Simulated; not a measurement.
**Two runs on Al2H4O5**

System: Al2H4O5 ([(OH)2Al]2O).
Method of run 1: RKS B3LYP-D4/def2-TZVP.

The geometry comes from this level: PBE0-D4/def2-SVP. Text and figures count atoms from 1; the logs count them from 0 in places.

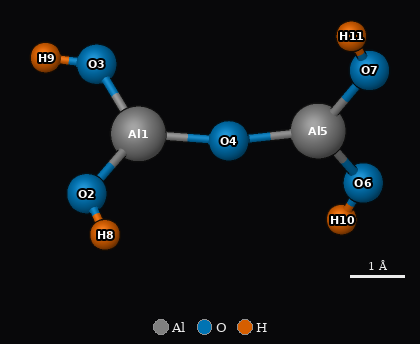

The structure (ball-and-stick view, seen at a tilt; atoms are numbered from 1 in the order of the input). Sticks mark near contacts. Bond lengths as drawn: Al–O 1.69 to 1.70 Å and H–O 0.96 Å.

The input, run 1:
```yaml
crystal:
  periodic: [false, false, false]
  atoms:
    - {symbol: Al, position_ang: [0.377478, 1.342882, 0.713026]}
    - {symbol: O, position_ang: [1.243805, 1.563327, 2.155605]}
    - {symbol: O, position_ang: [-0.160809, 2.719429, -0.117446]}
    - {symbol: O, position_ang: [0.031693, -0.178267, 0.073830]}
    - {symbol: Al, position_ang: [-0.452737, -1.519326, -0.838079]}
    - {symbol: O, position_ang: [-1.757393, -2.499047, -0.381279]}
    - {symbol: O, position_ang: [0.350057, -2.005085, -2.248260]}
    - {symbol: H, position_ang: [1.589319, 0.854123, 2.698509]}
    - {symbol: H, position_ang: [-0.001530, 3.609926, 0.198515]}
    - {symbol: H, position_ang: [-2.300866, -2.354135, 0.392909]}
    - {symbol: H, position_ang: [1.080984, -1.533838, -2.647329]}
basis:
  gaussian: {orbitals: def2-TZVP, initial_orbitals: start.molden}
hamiltonian: {xc: {name: B3LYP}, dispersion: d4}
scf: {omitted_lower_state_checks: [starts]}
output: {orbitals: {seedname: orbitals}}
```

Launched with:
```bash
dft run in.yaml --threads 4 --pin off --events-out ev --progress --plain --max-ram 4787MiB
```

Hardware: 4 threads of Arm Neoverse V2, 23 GiB of memory available, shared host.

Output (run 1):
```
Functional definition: B3LYP
  parameter a0 = 0.2
  parameter ax = 0.72
  parameter ac = 0.81
  exchange = (1 - a0 - ax)*slater_x + ax*b88_x + a0*exact_x
  correlation = (1 - ac)*vwn_rpa_c + ac*lyp_c
these checks for a lower state are left out or cut short: starts
1449 factors; their error is unknown
mean field evaluation 1: about -23510.1708 eV, gradient 1.0e1 eV
mean field evaluation 2: about -23510.2558 eV, gradient 7.5e-2 eV
mean field evaluation 4: about -23510.2903 eV, gradient 1.2e-4 eV
mean field -23510.29027697 eV, -863.9872318314 hartree, gradient 1.4e-5 eV, S^2 0.000000; 0 other end points of the search recorded, 0 dependent functions left out
reference -23510.29059536 eV, -863.9872435320 hartree; 35, 35 occupied and 218, 218 virtual orbitals, 1449 factors
Total energy: -23510.64785699 eV, -864.0003726549 hartree
Checks for a lower state left out: starts
```

The input of run 2 differs as follows (lines with − go, lines with + come):
```diff
-  gaussian: {orbitals: def2-TZVP, initial_orbitals: start.molden}
+  gaussian: {orbitals: 6-31G}
```

What does this change do to the results?

The total energy of run 2 is 272.5 kcal/mol higher, which measures the change of settings and not a stability. The HOMO goes from −8.60 to −8.17 eV. The LUMO goes from −1.23 to −1.30 eV. The basis functions go from 253 to 79.

Output (run 2):
```
Functional definition: B3LYP
  parameter a0 = 0.2
  parameter ax = 0.72
  parameter ac = 0.81
  exchange = (1 - a0 - ax)*slater_x + ax*b88_x + a0*exact_x
  correlation = (1 - ac)*vwn_rpa_c + ac*lyp_c
these checks for a lower state are left out or cut short: starts
784 factors; integrals over basis functions are off by at most 2.8e-4 eV
mean field evaluation 1: about -23472.7763 eV, gradient 1.2e2 eV
mean field evaluation 2: about -23422.7002 eV, gradient 2.0e2 eV
mean field evaluation 4: about -23498.2870 eV, gradient 5.3e0 eV
mean field evaluation 8: about -23498.4732 eV, gradient 1.6e-1 eV
mean field evaluation 16: about -23498.4733 eV, gradient 2.9e-5 eV
mean field -23498.47329438 eV, -863.5529657311 hartree, gradient 2.9e-5 eV, S^2 0.000000; 0 other end points of the search recorded, 0 dependent functions left out
reference -23498.47361741 eV, -863.5529776024 hartree; 35, 35 occupied and 44, 44 virtual orbitals, 784 factors
Total energy: -23498.83087905 eV, -863.5661067253 hartree
Checks for a lower state left out: starts
```

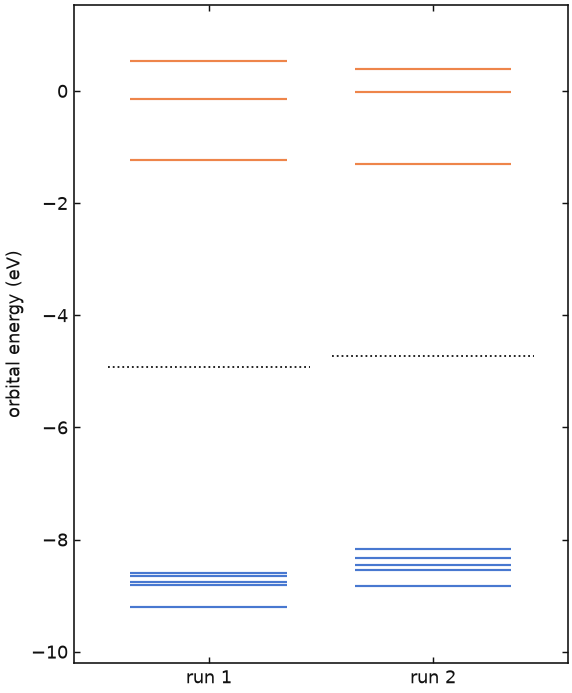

The five highest filled and three lowest empty orbital energies of the two runs; the dotted lines part filled from empty levels. The HOMO–LUMO gap is 7.37 eV in run 1 and 6.88 eV in run 2.

The two runs side by side:

| quantity | run 1 | run 2 |
| --- | --- | --- |
| outcome | converged | converged |
| total energy (hartree) | −864.000373 | −863.566107 |
| HOMO (eV) | −8.60 | −8.17 |
| LUMO (eV) | −1.23 | −1.30 |
| basis functions | 253 | 79 |
| wall time (shared host) | 3.3 s | 1.1 s |
